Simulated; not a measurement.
# Liquid nickel from first principles

48 atoms of nickel, liquid at about 1780 K and 7.81 g/cm³, followed by molecular dynamics with forces from PBE. The plot shows the mean square of the distance that atoms have moved after a given time.

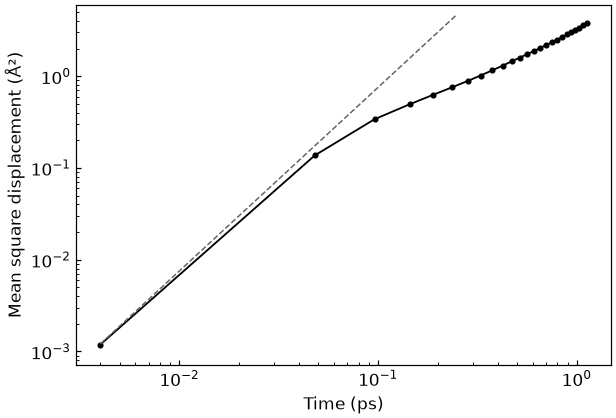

Ni reaches 3.8 Å² after 1.1 ps. The slope of the second half, divided by six, gives a diffusion coefficient of about 6 × 10⁻⁵ cm²/s; a run this short in a cell this small gives such values only roughly. The dashed line is free flight at this temperature for Ni, 3 k_B T t²/m: its atoms start on it and fall behind as soon as neighbours get in the way.

Unless a measurement is named, the values are calculated.

Run time: 1.6 h on 4 threads of Arm Neoverse V2, shared host (dynamics of 750 steps, PBE, Ni, 48 atoms, k-mesh 1×1×1, cutoff 420 eV).
